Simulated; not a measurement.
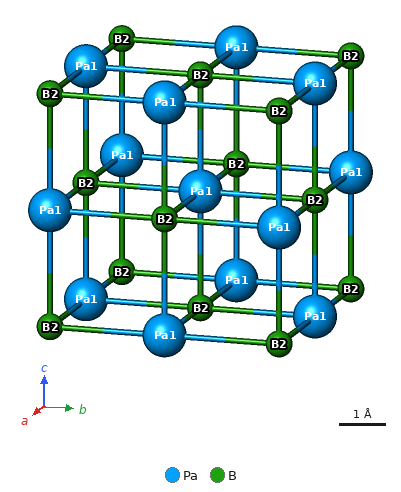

**Figure 1.** The structure (ball-and-stick view of the cell 4 times as large as that of the calculation, set on its symmetry axes, seen slightly off an axis; atoms are numbered from 1 in the order of the input). Near neighbours in the crystal (not all of them lie inside the picture): Pa has 6 B at 2.61 Å; B has 6 Pa at 2.61 Å.

## Run report: PaB, single-point calculation

The run: single-point calculation of PaB (Fm-3m, 2 atoms in the cell). Method and program: DFT PBE, scalar-relativistic, plane waves, PAW, spin-polarised.

The structure was built on a prototype by a generator; it need not be a known phase. It belongs to a series of runs on one base structure; here: volume 17.831 Å³/atom. Figures and captions count atoms from 1; the log counts them from 0 in places.

## The input
```yaml
crystal:
  lattice:
    - [0.0, 2.6124898072, 2.6124898072]
    - [2.6124898072, 0.0, 2.6124898072]
    - [2.6124898072, 2.6124898072, 0.0]
  atoms:
    - { symbol: Pa, position: [0.5, 0.5, 0.5], spin: 0.05 }
    - { symbol: B, position: [0.0, 0.0, 0.0] }
basis:
  ecutwfc: 420
  ecutrho_ratio: 4
kpoints:
  mp_grid: { grid: [6, 6, 6] }
hamiltonian:
  xc: pbe
scf:
  occupations: { method: gaussian, width: 0.05 }
output:
  forces: true
  stress: true
  eigenvalues: true
  populations: true
magnetization:
  spin_polarized: true
```

Machine: 4 threads of AMD EPYC (Zen 3), 64 GiB of memory available, shared host.

Command:
```bash
dft run input.yaml --threads 4 --pin off --max-ram 9216MiB --backend cpu --events-out ev --progress --plain --runs-dir out
```

## The program's output
```
Warning: where an SCF of this run starts from atoms to list the orders of its open shells, Pa (site 0, from 0) starts with 1.24 μB on its 5f shell, in the place of the 0.05 μB that the deck gives it: an open f shell starts with all that it can hold by Hund's first rule. To start from spheres of the given moment, type scf.initial_density.shell_occupations: []
Pa: projections on atomic orbitals take those of the free atom [Xe 4f14 5d10] 5f2 6s2 6p6 6d1 7s2, of charge +0.00 (hamiltonian.pseudopotentials.projection_atoms); the dataset's partial waves leave at most 6.5e-5 of an orbital's norm unspanned inside its sphere
band count auto-derived: 18 (N_el = 16.0; filled up to band 8; 13 by the electrons, moments and atoms)
Engine: dft, x86_64-unknown-linux-gnu
Pseudopotentials: kind: paw
Pseudopotential: Pa, paw, valence charge 13, recommended cutoff 420 eV (normal), Pa.paw
Pseudopotential: B, paw, valence charge 3, recommended cutoff 420 eV (normal), B.paw
Functional definition: PBE
  parameter kappa = 0.804
  parameter beta = 0.06672455060314922
  exchange = pbe_x(kappa = kappa, mu = beta*pi^2/3)
  correlation = pbe_c(beta = beta)
Crystal: 2 atoms, lattice volume = 35.661 Å³
Basis set: ecut = 420 eV, 725 PW (Γ), exchange–correlation on 50×50×50 points (8 copies of the dense FFT grid, shifted against one another)
Bands: 18, of which v1, the nominal top of the filled ones, is band 8 counted from 1 (7 counted from 0)
Symmetry: 48 space group operations
Space group: Fm-3m (ITA 225), of the structure as read, at distance tolerance 3.3e-5 Å
Magnetic group: BNS 225.116 (UNI 1618), of the structure as read, at distance tolerance 3.3e-5 Å
k-points: 16 of 216
Non-local potential: Pa, projectors of the file, l = 0: 3, l = 1: 2, l = 2: 2, l = 3: 3
Non-local potential: B, projectors of the file, l = 0: 2, l = 1: 2, l = 2: 1
PAW form: soft (Blöchl's): semilocal exchange-correlation on the pseudo side does not see the compensation charge
PAW one-centre angular grid: Pa, 590 points (default); XC on 64 Gauss nodes
PAW one-centre angular grid: B, 110 points (default); XC on 64 Gauss nodes
Initial density: superposition of atomic densities (chi_scale 0.1, normalization cell)
Starting moments: Σ|m| = 0.05 μB on 1 of 2 sites
Initial wavefunctions: pseudopotential atomic-orbital guess
Functional: x = pbe(κ = 0.804, μ = 0.2195149727645171), c = pbe(β = 0.06672455060314922)
SCF iter   1: F=—  HF=-13805.034116 eV  |F-HF|=—  |Δ(HF+E_count)|=         —  Δρ=8.26e-2 (↑8.26e-2 ↓4.41e-2)  dr2=5.65e0  dr2_m=7.42e-1  M=0.133 μB ∫|m|=0.179 μB  β_m=0.30  ethr=3.10e-3  ⟨swp⟩=5.9  Hψ=2653  notcnv=0
Mixer restart at iter 1: flushing history
preconditioner: auto → none  [insulator: Δε(μ)=0.162 eV  Ē_g=11.569 eV  σ=0.050 eV  W_gap=0.87  n_scr=8 (ndim 8)  ℏωp=23.3 eV  f_vac=0.000  D(μ)=1.36/eV (n_scr^D=14)  ε∞_Penn≈5.0]
SCF iter   2: F=—  HF=-13803.858515 eV  |F-HF|=—  |Δ(HF+E_count)|=    1.18e0  Δρ=4.23e-2 (↑4.23e-2 ↓2.94e-2)  dr2=1.29e-1  dr2_m=3.99e-1  M=0.106 μB ∫|m|=0.107 μB  β_m=0.35  ethr=3.10e-3  ⟨swp⟩=2.2  Hψ=1282  notcnv=0  defer=79
SCF iter   3: F=—  HF=-13803.803214 eV  |F-HF|=—  |Δ(HF+E_count)|=   5.53e-2  Δρ=2.41e-2 (↑2.41e-2 ↓1.94e-2)  dr2=2.09e-2  dr2_m=1.47e-1  M=0.077 μB ∫|m|=0.078 μB  β_m=0.58  ethr=8.08e-4  ⟨swp⟩=2.6  Hψ=1006  notcnv=0  defer=79
SCF iter   4: F=—  HF=-13803.785435 eV  |F-HF|=—  |Δ(HF+E_count)|=   1.78e-2  Δρ=7.75e-4 (↑7.75e-4 ↓6.62e-4)  dr2=2.26e-4  dr2_m=1.19e-4  M=0.030 μB ∫|m|=0.030 μB  β_m=0.56  ethr=1.31e-4  ⟨swp⟩=2.5  Hψ=1023  notcnv=0  defer=79
SCF iter   5: F=—  HF=-13803.786050 eV  |F-HF|=—  |Δ(HF+E_count)|=   6.15e-4  Δρ=3.80e-4 (↑3.21e-4 ↓3.80e-4)  dr2=4.51e-5  dr2_m=2.92e-5  M=0.024 μB ∫|m|=0.024 μB  β_m=0.78  ethr=1.41e-6  ⟨swp⟩=2.2  Hψ=835  notcnv=0  defer=79
SCF iter   6: F=—  HF=-13803.786705 eV  |F-HF|=—  |Δ(HF+E_count)|=   6.55e-4  Δρ=1.80e-4 (↑1.69e-4 ↓1.80e-4)  dr2=3.92e-5  dr2_m=3.25e-6  M=0.012 μB ∫|m|=0.012 μB  β_m=0.89  ethr=2.82e-7  ⟨swp⟩=2.0  Hψ=834  notcnv=0  defer=79
SCF iter   7: F=—  HF=-13803.786885 eV  |F-HF|=—  |Δ(HF+E_count)|=   1.80e-4  Δρ=9.66e-5 (↑5.75e-5 ↓9.66e-5)  dr2=8.09e-6  dr2_m=7.30e-7  M=0.005 μB ∫|m|=0.005 μB  β_m=0.94  ethr=2.45e-7  ⟨swp⟩=2.0  Hψ=830  notcnv=0  defer=79
SCF iter   8: F=—  HF=-13803.786923 eV  |F-HF|=—  |Δ(HF+E_count)|=   3.86e-5  Δρ=1.42e-5 (↑1.33e-5 ↓1.42e-5)  dr2=1.82e-8  dr2_m=5.84e-8  M=0.000 μB ∫|m|=0.000 μB  β_m=0.97  ethr=5.06e-8  ⟨swp⟩=2.0  Hψ=834  notcnv=0  defer=79
SCF iter   9: F=—  HF=-13803.786923 eV  |F-HF|=—  |Δ(HF+E_count)|=   1.73e-7  Δρ=3.15e-6 (↑1.52e-6 ↓3.15e-6)  dr2=2.75e-9  dr2_m=1.56e-9  M=0.000 μB ∫|m|=0.000 μB  β_m=0.99  ethr=1.14e-10  ⟨swp⟩=2.5  Hψ=863  notcnv=0  defer=79
iter 10 did not close the SCF: its close was put off for a magnetic moment that had not settled (scf_convergence_deferred on its scf_iter line)
SCF iter  10: F=-13803.786923 eV  HF=-13803.786923 eV  |F-HF|=5.20e-10  |Δ(HF+E_count)|=   1.17e-8  Δρ=7.21e-7 (↑5.99e-7 ↓7.21e-7)  dr2=7.47e-10  dr2_m=2.19e-11  M=-0.000 μB ∫|m|=0.000 μB  β_m=0.99  ethr=1.72e-11  ⟨swp⟩=7.3  Hψ=2630  notcnv=0
SCF iter  11: F=-13803.786923 eV  HF=-13803.786923 eV  |F-HF|=1.35e-10  |Δ(HF+E_count)|=  7.82e-11  Δρ=3.39e-7 (↑2.95e-7 ↓3.39e-7)  dr2=1.78e-10  dr2_m=2.68e-12  M=-0.000 μB ∫|m|=0.000 μB  ethr=4.67e-12  ⟨swp⟩=1.0  Hψ=1519  notcnv=0
SCF 1 converged in 11 iterations: F = -13803.786923 eV  dr2 = 1.78e-10
  greatest PAW one-centre occupation: 0.985 electrons in one spin orbital (limit 2), on the Pa atom at site 0 (counted from 0), in its partial waves of l = 0
```

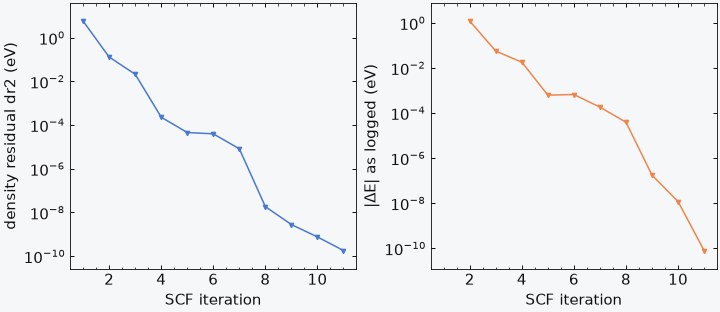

**Figure 2.** Convergence of the self-consistent field: density residual dr2 and size of the energy change against the SCF iteration. The residual falls at every step.

```
WARN: the starting moments were not kept: the SCF closed with an absolute magnetisation of 1.0e-5 μB, where they sum to 0.05 μB in size (1 site). That is at most 0.1 of that sum. Measured as dr2_m measures the in/out step, that magnetisation stands 7.6e-12 eV from none, at or under the dr2_threshold of 1.0e-7 eV: it is no larger than a step whose dr2_m would equal this threshold. The system may hold no moment; this SCF shows only that its start led to no more than that. To try another start: raise the starting moments (crystal.atoms[].spin, magnetization.per_species, magnetization.initial_magnetization, or on a non-collinear deck that types none of these the spinor_matrix: blocks that start its atoms; where the total moment is fixed, keep their sum and leave initial_magnetization as it is; typed ones take the place of any that the run laid by itself, positive ones on a crystal's lanthanoids without a Hubbard term where scf.initial_density.shell_occupations: [] is typed) or, if the notice of its spin-set hold's release reads "site moments contracting" or "site moments show no strong build", lengthen the hold (scf.mixing.spin_hold: { on: { confirm: 4 } }). Each may lead to a state that holds a moment. A second SCF, from the converged charge density, with the starting moments and any scf.initial_density.shell_occupations laid on it anew, would have followed, and was not run: the deck does not ask for one (magnetization.retry_lost_moments is false, the default). To let it run, set magnetization.retry_lost_moments: true and run the deck again, where that key's refused combinations let it; where memory then withholds it, that run's warning says so.
SCF converged after 11 iterations
Magnetization: -0.0000 μB (8.0000 up, 8.0000 down)
Absolute magnetization: 0.0000 μB (∫|ρ↑−ρ↓|, with the PAW one-centre terms)
Spin contamination: 0.0000 ħ² per cell (⟨S²⟩ above its minimum at these occupations)
Per-site moments (μB) at R_I (Å): [(-2.3793480698822196e-6, 1.0776520454699998), (-1.8856520647026972e-6, 1.0776520454699998)]
Free energy (F): -13803.786923 eV
Harris-Foulkes:  -13803.786923 eV  (|F-HF|=1.35e-10)
Internal energy: -13803.783768 eV  (E = F + TS)
E sigma→0 (E₀):  -13803.785346 eV
Entropy (-TS):   -0.003156 eV (-1.578 meV/atom)
Fermi energy:    15.135437 eV
--- Per-component energies (eV) ---
  E_band       = 34.408533
  E_kinetic    = 293.990257
  E_local      = -358.491386  (includes V_loc(G=0)·N_el)
  E_nonlocal   = 195.846258
  E_hartree    = 109.692995
  E_xc         = -268.465946
  E_vxc        = -217.787640  (∫ρ·V_xc dr)
  E_paw        = -12534.668136  (= ΣΔE_a)
  E_vpaw       = -98.535208  (= ΣTr[D̂ρ^β])
  E_aug_tail   = 0.000000  (compensation charges beyond the density's cutoff)
  E_ewald      = -1241.687809
  E_smearing   = -0.003156  (= −TS)
  E_closure    = -0.000000  (closes the sum)
  Σ components = -13803.786923   (vs F -13803.786923, Δ=0.00e0)
--- Forces (eV/Å), atoms counted from 1 ---
  atom   1  Pa     0.00000000    -0.00000000     0.00000000
  atom   2  B     -0.00000000    -0.00000000     0.00000000
  max |Σ_I F_I| component: 1.70e-29 eV/Å
--- Stress (GPa, compression-positive) ---
       -0.348623       0.000000      -0.000000
       -0.000000      -0.348623       0.000000
        0.000000       0.000000      -0.348623
  P = ⅓ Tr σ = -0.3486 GPa (-3.486 kbar)
--- Band table (eV; the first three rows and the last of 32) ---
  k-point 0 ↑: bands = ["-26.3383", "-2.0659", "-2.0659", "-2.0659", "7.4939", "14.6394", "14.6394", "14.6394", "15.5412", "16.7305", "16.7305", "16.7305", "17.1944", "17.1944", "17.1944", "19.0230", "19.0230", "20.9374"]
  k-point 1 ↑: bands = ["-26.3098", "-2.5666", "-2.1074", "-2.1074", "8.3635", "14.0254", "14.3588", "14.3588", "15.2979", "16.4036", "16.4036", "17.0180", "17.2040", "17.4704", "17.4704", "18.6996", "18.6996", "20.9738"]
  k-point 2 ↑: bands = ["-26.2523", "-3.4101", "-2.1889", "-2.1889", "10.0473", "12.7563", "13.7911", "13.7911", "15.6051", "16.2016", "16.2016", "17.0392", "17.0392", "17.2205", "17.2233", "20.1780", "20.1780", "21.3675"]
  k-point 15 ↓: bands = ["-26.1846", "-3.3612", "-2.9105", "-2.7058", "9.2550", "13.9177", "14.3887", "15.5811", "15.8271", "16.1873", "16.5600", "16.6266", "16.8166", "16.9140", "17.8681", "20.4607", "21.9490", "23.1282"]
--- Löwdin populations: 2 sites ---
  site symbol       q [e]    m [muB]
     0     Pa     12.7688    -0.0000
     1      B      3.2059    -0.0000
  spilling = 0.001583 (of n_electrons = 16.000000)
```

## File populations.tsv
```
# site	symbol	l	j	q_up	q_dn
# orbitals = lowdin
# n_electrons = 16.000000
# spilling = 0.001583
# projection_atom_Pa: [Xe 4f14 5d10] 5f2 6s2 6p6 6d1 7s2
0	Pa	0_6S	-	0.920225	0.920225
0	Pa	0_7S	-	0.256047	0.256047
0	Pa	1_6P	-	2.928976	2.928977
0	Pa	2_6D	-	1.590406	1.590411
0	Pa	3_5F	-	0.688722	0.688723
1	B	0_2S	-	0.460343	0.460343
1	B	1_2P	-	1.142611	1.142614
```

## Results in brief

```csv
quantity,value
outcome,converged
space group (tolerance 0.01 Å),Fm-3m (225)
electrons treated,16
free energy,−13803.7869 eV
Fermi energy,15.135 eV
gap on the k-point mesh,none (metallic)
net moment of the cell,0.00 μB
integrated absolute moment,0.00 μB
pressure,−0.35 GPa
largest force (length of the vector),under 0.001 eV/Å
wall time,1.9 s (CPU time 4.9 s)
peak memory,0.39 GiB
```

Warnings of the run: some starting moments were not kept. Spin–orbit coupling is left out, which matters for Pa.
